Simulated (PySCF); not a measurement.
## Run report: C$_{7}$H$_{8}$O$_{2}$, NMR shielding calculation

- system: C$_{7}$H$_{8}$O$_{2}$, SMILES O=C1OCC=C1C1CC1
- method: GIAO B3LYP/pcSseg-1 NMR shielding, non-relativistic, gas phase (PySCF 2.14.0)

The geometry comes from this level: GFN2-xTB. Figures and captions count atoms from 1; the log counts them from 0 in places.

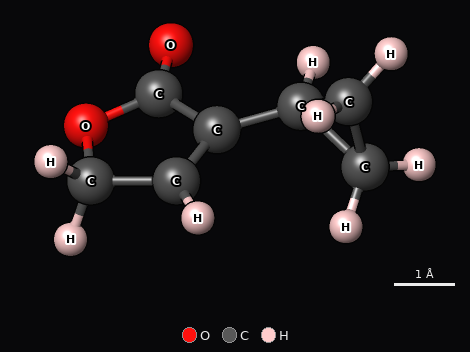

*The structure (ball-and-stick view, seen at a tilt).*

### Input file
```
{"job": {"kind": "nmr", "xc": "B3LYP", "basis": "pcSseg-1", "pop": false}, "charge": 0, "multiplicity": 1}
O      0.942714    -1.737428     2.039406
C      1.228265    -1.008757     1.131611
O      2.499579    -0.766622     0.739457
C      2.510338     0.130853    -0.351884
C      1.073896     0.440198    -0.616876
C      0.312560    -0.228131     0.254309
C     -1.134184    -0.296407     0.446871
C     -1.988699     0.922802     0.204835
C     -2.058519    -0.224253    -0.742517
H      3.004645    -0.350603    -1.204173
H      3.088773     1.020482    -0.076019
H      0.776565     1.106722    -1.404292
H     -1.411953    -0.951523     1.262967
H     -2.817039     1.094570     0.874426
H     -1.489963     1.824373    -0.116718
H     -2.935744    -0.851722    -0.734459
H     -1.608230    -0.112524    -1.716852
```

The first line tells a small driver script what to run in PySCF; the rest is the geometry in Å.

Launch command:
```bash
OMP_NUM_THREADS=1 python <driver script> task.json out
```

### The program's output
```
coarse grid: 14736 points
cycle   1  E = -421.6528330029  dE =  1.756e+00  |g| = 9.838e-01  |ddm| = 3.905e+00
cycle   2  E = -421.0978104795  dE =  5.550e-01  |g| = 1.940e+00  |ddm| = 2.997e+00
cycle   3  E = -421.8127619030  dE = -7.150e-01  |g| = 3.571e-01  |ddm| = 2.432e+00
cycle   4  E = -421.8365944964  dE = -2.383e-02  |g| = 1.192e-01  |ddm| = 3.670e-01
cycle   5  E = -421.8386432418  dE = -2.049e-03  |g| = 4.038e-02  |ddm| = 9.643e-02
cycle   6  E = -421.8390096692  dE = -3.664e-04  |g| = 8.118e-03  |ddm| = 4.415e-02
cycle   7  E = -421.8390228104  dE = -1.314e-05  |g| = 2.578e-03  |ddm| = 9.503e-03
cycle   8  E = -421.8390241694  dE = -1.359e-06  |g| = 7.228e-04  |ddm| = 2.739e-03
final grid: 143848 points
cycle   9  E = -421.9330085985  dE = -4.536e-05  |g| = 7.608e-03  |ddm| = 3.003e-02
cycle  10  E = -421.9329913849  dE =  1.721e-05  |g| = 1.198e-02  |ddm| = 1.630e-02
cycle  11  E = -421.9330206004  dE = -2.922e-05  |g| = 1.989e-03  |ddm| = 1.160e-02
cycle  12  E = -421.9330213647  dE = -7.643e-07  |g| = 4.165e-04  |ddm| = 1.974e-03
cycle  13  E = -421.9330213889  dE = -2.413e-08  |g| = 2.167e-04  |ddm| = 4.916e-04
cycle  14  E = -421.9330213972  dE = -8.368e-09  |g| = 4.193e-05  |ddm| = 1.765e-04
cycle  15  E = -421.9330213976  dE = -3.521e-10  |g| = 1.374e-05  |ddm| = 4.685e-05
```

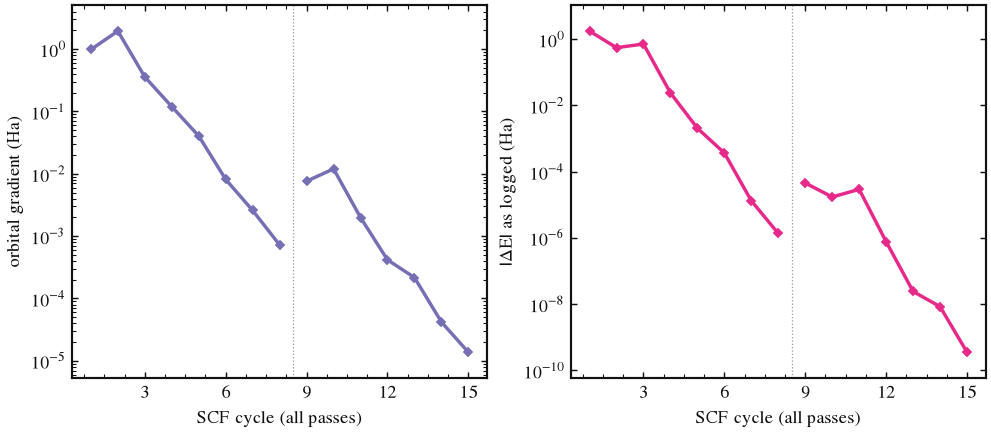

*Convergence of the self-consistent field: orbital gradient and size of the energy change against the SCF cycle. The dotted line marks the change from a coarse to the final integration grid.*

The first 8 cycles use a coarse grid, the final grid takes over at cycle 9, and the field converges after 15 cycles in all.

```
converged SCF energy = -421.9330213976

GIAO shielding tensors (ppm)
atom      isotropic    diamagn.    paramagn.     s11        s22        s33       span
  0 O      -71.351     403.029    -474.380   -319.711   -207.653    313.312    633.023
  1 C        3.458     249.263    -245.805    -84.239     33.426     61.188    145.427
  2 O      118.149     400.432    -282.283    -86.233    219.498    221.182    307.415
  3 C      107.638     247.990    -140.352     89.995     93.077    139.843     49.848
  4 C       41.758     254.925    -213.168    -70.384     48.074    147.582    217.966
  5 C       31.103     260.328    -229.225    -78.183     36.993    134.499    212.682
  6 C      172.949     246.461     -73.512    135.746    164.950    218.152     82.407
  7 C      164.752     253.130     -88.379    129.760    166.344    198.151     68.391
  8 C      164.753     253.109     -88.356    129.711    166.395    198.154     68.443
  9 H       26.923      28.072      -1.150     23.207     25.496     32.065      8.859
 10 H       26.927      28.078      -1.151     23.213     25.499     32.070      8.856
 11 H       25.517      34.460      -8.943     21.986     24.376     30.190      8.204
 12 H       29.855      32.195      -2.340     22.549     28.400     38.616     16.067
 13 H       30.682      30.244       0.438     24.949     26.759     40.337     15.388
 14 H       31.324      32.820      -1.496     25.868     29.553     38.550     12.681
 15 H       30.686      30.248       0.438     24.955     26.765     40.337     15.382
 16 H       31.333      32.832      -1.499     25.874     29.563     38.562     12.688
```

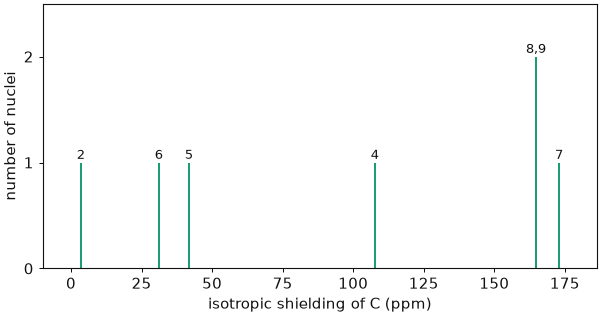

*Isotropic shieldings of the carbon nuclei in this fixed geometry, labelled by atom number; shielding grows to the right, so chemical shift grows to the left.*

The least shielded is C2 (3.5 ppm), the most shielded C7 (172.9 ppm).

### Results in brief

```csv
quantity,value
outcome,converged
total energy,−421.933021 hartree
HOMO,−7.26 eV
LUMO,−1.41 eV
dipole moment,4.85 D
"isotropic shielding, O",−71.4 to 118.1 ppm
"isotropic shielding, C",3.5 to 172.9 ppm
"isotropic shielding, H",25.5 to 31.3 ppm
hardware,"1 CPU thread, shared host"
wall time,28 s
peak memory,0.86 GiB
```

### Remarks

Settings chosen away from the usual ones: B3LYP/pcSseg-1.

Hardware used: one thread of Arm Neoverse V1. The machine was shared with other jobs.
